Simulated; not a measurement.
**PBE/def2-SVP run of C2H3N3 (1H-1,2,4-triazole)**

What is the energy change on altering one bond length of C2H3N3 (1H-1,2,4-triazole) at PBE/def2-SVP? 

Program for the calculation: unnamed code.

53 further runs of the same task are left out: 53 set aside as unsound or not needed. Runs told in other sessions of the task aren't counted.

### Step 1. Starting point

C2H3N3: 8 atoms, total charge 0, spin state singlet. As SMILES, `c1nc[nH]n1`. Geometry: relaxed at PBE0-D4/def2-TZVP.

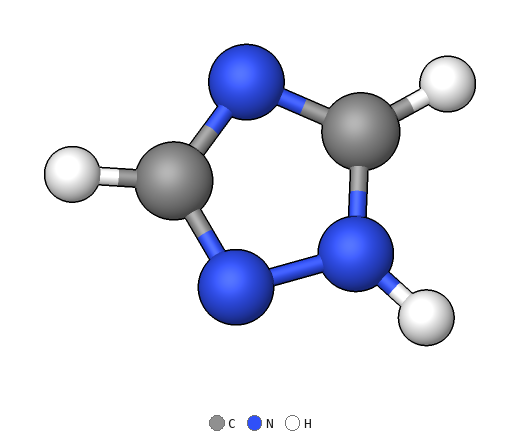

Viewed from a chosen angle; carbon grey, nitrogen blue, hydrogen white.

### Step 2. A single-point energy at PBE/def2-SVP

File run.yaml:

```yaml
basis:
  gaussian: {orbitals: def2-SVP}
crystal:
  periodic: [false, false, false]
  atoms:
    - {symbol: C, position_ang: [-0.530960, 1.103010, -0.164660]}
    - {symbol: "N", position_ang: [0.765900, 0.955480, 0.199070]}
    - {symbol: C, position_ang: [0.902380, -0.348850, 0.256780]}
    - {symbol: N, position_ang: [-0.258410, -0.940460, -0.057820]}
    - {symbol: N, position_ang: [-1.193820, -0.021370, -0.332430]}
    - {symbol: H, position_ang: [-1.000220, 2.063970, -0.309960]}
    - {symbol: H, position_ang: [1.798670, -0.892590, 0.514800]}
    - {symbol: H, position_ang: [-0.483540, -1.919190, -0.105790]}
hamiltonian: {xc: {name: PBE}}
accuracy: high
output: {orbitals: {seedname: orbitals}}
```

Command:

```console
$ dft run run.yaml --threads 1 --pin off --max-ram 3480MiB --events-out events.jsonl --progress --plain --runs-dir runs
```

What it wrote:

```text
Warning: RAYON_NUM_THREADS=1 ignored (pool sized by the plan → 1); use --threads N
Functional definition: PBE
  name "PBE"
  parameter kappa = 0.804
  parameter beta = 0.06672455060314922
  exchange = pbe_x(kappa = kappa, mu = beta*pi^2/3)
  correlation = pbe_c(beta = beta)
2085 factors; integrals over basis functions are off by at most 3.4e-9 eV
mean field evaluation 1: about -6573.7368 eV, gradient 4.9e1 eV
mean field evaluation 2: about -6565.1697 eV, gradient 7.8e1 eV
mean field evaluation 4: about -6579.5898 eV, gradient 7.5e0 eV
mean field evaluation 8: about -6579.7067 eV, gradient 4.7e-2 eV
mean field evaluation 16: about -6579.7066 eV, gradient 2.4e-5 eV
mean field -6579.70663405 eV, -241.7997589160 hartree, gradient 3.9e-8 eV, S^2 0.000000; 0 other end points of the search recorded, 0 dependent functions left out
reference -6579.70663669 eV, -241.7997590130 hartree; 18, 18 occupied and 67, 67 virtual orbitals, 2085 factors
Total energy: -6579.70663669 eV, -241.7997590130 hartree
```

Run time: 5.4 s. Hardware: 1 thread of Arm Neoverse V1, shared host; peak memory 0.22 GiB.

### Step 3. The distorted shape at the same level

File molecule.yaml:

```yaml
crystal:
  periodic: [false, false, false]
  atoms:
    - {symbol: C, position_ang: [-1.606468, 1.755474, -0.474273]}
    - {symbol: N, position_ang: [-0.309608, 1.607944, -0.110543]}
    - {symbol: C, position_ang: [-0.173128, 0.303614, -0.052833]}
    - {symbol: N, position_ang: [-1.333918, -0.287996, -0.367433]}
    - {symbol: "N", position_ang: [-2.269328, 0.631094, -0.642043]}
    - {symbol: H, position_ang: [-2.075728, 2.716434, -0.619573]}
    - {symbol: H, position_ang: [1.798670, -0.892590, 0.514800]}
    - {symbol: H, position_ang: [-1.559048, -1.266726, -0.415403]}
basis:
  gaussian: {orbitals: def2-SVP}
accuracy: high
hamiltonian: {xc: pbe}
output: {orbitals: {seedname: orbitals}}
```

Command:

```console
$ dft run molecule.yaml --threads 1 --pin off --max-ram 3480MiB --events-out events.jsonl --progress --plain --runs-dir runs
```

What it wrote:

```text
Warning: RAYON_NUM_THREADS=1 ignored (pool sized by the plan → 1); use --threads N
[... 6 set-up lines as earlier in the session ...]
2068 factors; integrals over basis functions are off by at most 3.2e-9 eV
mean field evaluation 1: about -6563.5017 eV, gradient 5.8e1 eV
mean field evaluation 2: about -6514.5804 eV, gradient 1.3e2 eV
mean field evaluation 4: about -6571.7824 eV, gradient 2.3e1 eV
mean field evaluation 8: about -6574.9524 eV, gradient 1.1e0 eV
mean field evaluation 16: about -6574.9454 eV, gradient 4.0e-3 eV
mean field -6574.94542368 eV, -241.6247876620 hartree, gradient 1.8e-8 eV, S^2 0.000000; 0 other end points of the search recorded, 0 dependent functions left out
reference -6574.94542643 eV, -241.6247877633 hartree; 18, 18 occupied and 67, 67 virtual orbitals, 2068 factors
Total energy: -6574.94542643 eV, -241.6247877633 hartree
```

Wall time 5.7 s (1 thread of Arm Neoverse V1, shared host); peak memory 0.22 GiB.

### Step 4. What came out

At PBE/def2-SVP:

| quantity | value |
| --- | --- |
| first shape: total energy | -241.79976 Eh |
| first shape: HOMO energy | -6.23 eV |
| first shape: LUMO energy | -0.77 eV |
| first shape: HOMO–LUMO gap | 5.46 eV |
| distorted shape: total energy | -241.62479 Eh |
| distorted shape: HOMO energy | -6.73 eV |
| distorted shape: LUMO energy | -4.86 eV |
| distorted shape: HOMO–LUMO gap | 1.87 eV |
| energy change with the C3–H7 bond stretched from 1.080 to 2.375 Å | 4.761 eV |

What this shows: One bond (distorted shape) is far stretched, which a spin-restricted single reference describes badly; a broken-symmetry solution may lie lower. With the C3–H7 bond stretched from 1.080 to 2.375 Å the energy rises by 4.76 eV (110 kcal/mol). The first shape isn't relaxed at this level, so the change isn't measured from a minimum. A restricted reference can't describe the breaking bond well at this length.
